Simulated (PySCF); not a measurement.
**Core-level calculation of H2S**

H2S, computed with delta-SCF UKS SCAN, unc-def2-TZVP on the ionised atom, pcseg-1 elsewhere, spin-free X2C (PySCF 2.14.0).

Figures and captions count atoms from 1; the log counts them from 0 in places.

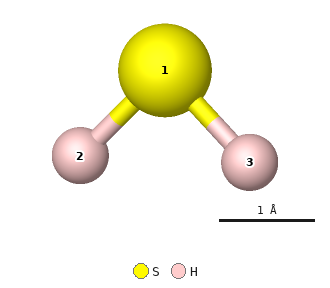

Fig. 1: The input geometry (ball-and-stick view, seen at a tilt; atoms are numbered from 1 in the order of the input). Bond lengths as drawn: H–S 1.35 Å.

**Input file**
```
{"job": {"kind": "xps", "basis": "unc-def2-TZVP"}, "charge": 0, "multiplicity": 1}
S     -0.034438     0.554508     0.028476
H     -0.979734    -0.407843     0.006550
H      0.962473    -0.354282     0.005225
```

The first line tells a small driver script what to run in PySCF; the rest is the geometry in Å.

Run on 1 CPU thread, shared host.

Launched with:
```bash
OMP_NUM_THREADS=1 python <driver script> task.json out
```

**The program's output**
```
ground state, core basis on atom 0 (S), 73 functions
  cycle   1  E = -400.51448170  |g| = 1.83e-01
  cycle   2  E = -400.51339420  |g| = 2.01e-01
  cycle   3  E = -400.52374143  |g| = 1.96e-02
  cycle   4  E = -400.52377877  |g| = 7.10e-03
  cycle   5  E = -400.52379066  |g| = 2.18e-03
  cycle   6  E = -400.52379144  |g| = 1.29e-04
  E(ground) = -400.52085021 Eh
hole in S 1s of atom 0
  cycle   1  E = -308.28108011  |g| = 5.07e+00
  cycle   2  E = -308.87562653  |g| = 2.02e+00
  cycle   3  E = -309.32689847  |g| = 5.84e-01
  cycle   4  E = -309.43687782  |g| = 2.14e-01
  cycle   5  E = -309.45888267  |g| = 3.89e-02
  cycle   6  E = -309.45937030  |g| = 9.05e-03
  cycle   7  E = -309.45939529  |g| = 1.48e-03
  cycle   8  E = -309.45939577  |g| = 1.65e-04
  E(ion) = -309.44951948 Eh   <S^2> = 0.7515   hole on atom = 1.000   binding energy = 2478.177 eV
hole in S 2p of atom 0
  cycle   1  E = -393.83951710  |g| = 1.52e+00
  cycle   2  E = -393.96699969  |g| = 1.07e+00
  cycle   3  E = -394.23382667  |g| = 1.70e-01
  cycle   4  E = -394.24355067  |g| = 7.78e-02
  cycle   5  E = -394.24646887  |g| = 1.94e-02
  cycle   6  E = -394.24662027  |g| = 3.99e-03
  cycle   7  E = -394.24662814  |g| = 8.83e-04
  cycle   8  E = -394.24662864  |g| = 2.13e-04
  E(ion) = -394.25240292 Eh   <S^2> = 0.7530   hole on atom = 1.001   binding energy = 170.573 eV
  2p3/2 = 170.366 eV   2p1/2 = 171.619 eV
```

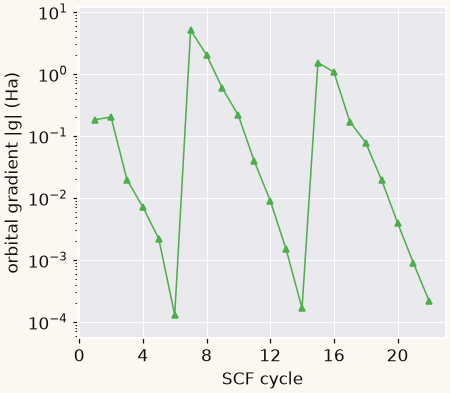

Fig. 2: Convergence of the self-consistent field: orbital gradient |g| against the SCF cycle. All cycles printed in the log are drawn one after another.

**Key numbers**

```csv
quantity,value
outcome,converged
wall time,2.4 s
peak memory,0.26 GiB
```

Hardware used: one thread of Arm Neoverse N1. The machine was shared with other jobs.
